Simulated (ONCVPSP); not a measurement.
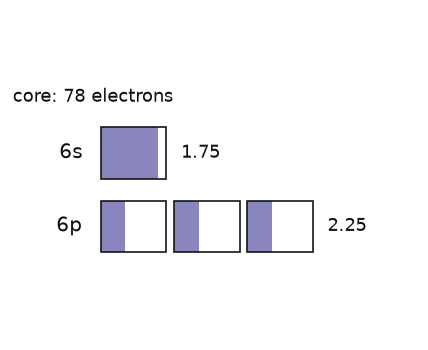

**Figure 1.** The valence shells of the reference configuration: a box for each of the 2l + 1 orbitals, shaded by the share of the shell that is filled, with the electron count at the right.

**Pseudopotential generation, with input and output: Pb**

- system: lead (Pb, Z = 82), core [Xe] 4f14 5d10, reference valence 6s1.75 6p2.25, valence charge 4.
- method: ONCV potential, PBEsol, scalar-relativistic, made with ONCVPSP 4.0.1

**Input**
```
# ATOM AND REFERENCE CONFIGURATION
# atsym  z   nc   nv     iexc    psfile
  Pb 82.00   13    2  -116133      upf
#
#   n    l    f
    1    0    2.00
    2    0    2.00
    2    1    6.00
    3    0    2.00
    3    1    6.00
    3    2   10.00
    4    0    2.00
    4    1    6.00
    4    2   10.00
    4    3   14.00
    5    0    2.00
    5    1    6.00
    5    2   10.00
    6    0    1.75
    6    1    2.25
#
# PSEUDOPOTENTIAL AND OPTIMIZATION
# lmax
    2
#
#   l,   rc,      ep,       ncon, nbas, qcut
    0    1.80    0.00    3    8    4.40
    1    2.00    0.00    4    8    3.40
    2    1.55    0.28    3    6    7.40
#
# LOCAL POTENTIAL
# lloc, lpopt,  rc(5),   dvloc0
    4    5    1.45    0.00
#
# VANDERBILT-KLEINMAN-BYLANDER PROJECTORs
# l, nproj, debl
    0    2    1.10
    1    1    0.40
    2    1    3.00
#
# MODEL CORE CHARGE
# icmod, fcfact, rcfact
    3    3.00    1.05
#
# LOG DERIVATIVE ANALYSIS
# epsh1, epsh2, depsh
   -2.00    5.00    0.02
#
# OUTPUT GRID
# rlmax, drl
    6.00    0.01
#
# TEST CONFIGURATIONS
# ncnf
    4
# nvcnf
#   n    l    f
    2
    6    0    2.00
    6    1    2.00
#
    2
    6    0    2.00
    6    1    1.00
#
    2
    6    0    2.00
    6    1    0.00
#
    2
    6    0    1.00
    6    1    2.00
#
```

Command:
```bash
oncvpsp.x < Pb.dat > Pb.out
```

**The program's output (extracts)**
```
ONCVPSP  (Optimized Norm-Conservinng Vanderbilt PSeudopotential)
scalar-relativistic version 4.0.1

#   n    l    f        energy (Ha)
    1    0    2.00    -3.2379380E+03
    2    0    2.00    -5.7916253E+02
    2    1    6.00    -4.9675639E+02
    3    0    2.00    -1.3903524E+02
    3    1    6.00    -1.1541372E+02
    3    2   10.00    -9.1335549E+01
    4    0    2.00    -3.1477887E+01
    4    1    6.00    -2.3737955E+01
    4    2   10.00    -1.4787238E+01
    4    3   14.00    -4.9026821E+00
    5    0    2.00    -5.3161738E+00
    5    1    6.00    -3.1707780E+00
    5    2   10.00    -7.9379495E-01
    6    0    1.75    -4.5517396E-01
    6    1    2.25    -1.3626068E-01

Reference configufation results
  iterations    23
  all-electron total energy (Ha)   -2.08762400D+04

Begin loop to  construct optimized pseudo wave functions
and semi-local pseudopoentials for all angular momenta

   Wellstate for l =  0  n =  7
     eigenvalue =   0.6448
     asymptotic potential =   1.1448
     half-point radius =  3.9511

Calculating optimized projector #   1

 for l=   0

    Fraction of norm inside rc  0.275582
    Optimizing pswf for qcut=   4.41 a_B^-1,  ecut=   9.72 Ha
    Residual kinetic energy error=  3.19D-05 Ha
 ERROR pspot:  first pseudo wave function has node,          program will stop
 ERROR pspot: try changing psp parameters for this l
```

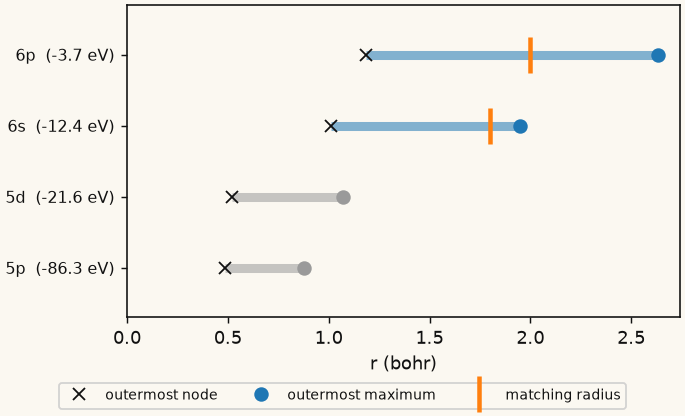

**Figure 2.** Outer shells of the all-electron reference atom: each bar runs from the outermost node (or the nucleus) to the outermost maximum of u(r); the tick is the radius chosen for the pseudo-wave. Shells without a tick have no pseudo-wave of their own. Levels, nodes and maxima are from ld1.x, scalar-relativistic.

- Radii against the shells: 6s: 1.80 bohr, between node and maximum; 6p: 2.00 bohr, between node and maximum.

**What the run reported**

| quantity | value |
| --- | --- |
| outcome | ended with an error |
| hardware | 1 CPU thread, shared host |

**What went wrong**

The generator stopped with the message “ERROR pspot: first pseudo wave function has node, program will stop”. In words: the optimised pseudo-wave of the first projector has a node, so the radial equation cannot be inverted for a potential. It was at work on the s channel when it stopped.

Run time: the ONCVPSP run behind this lasted 0.28 s of wall time on one thread (processor not recorded).
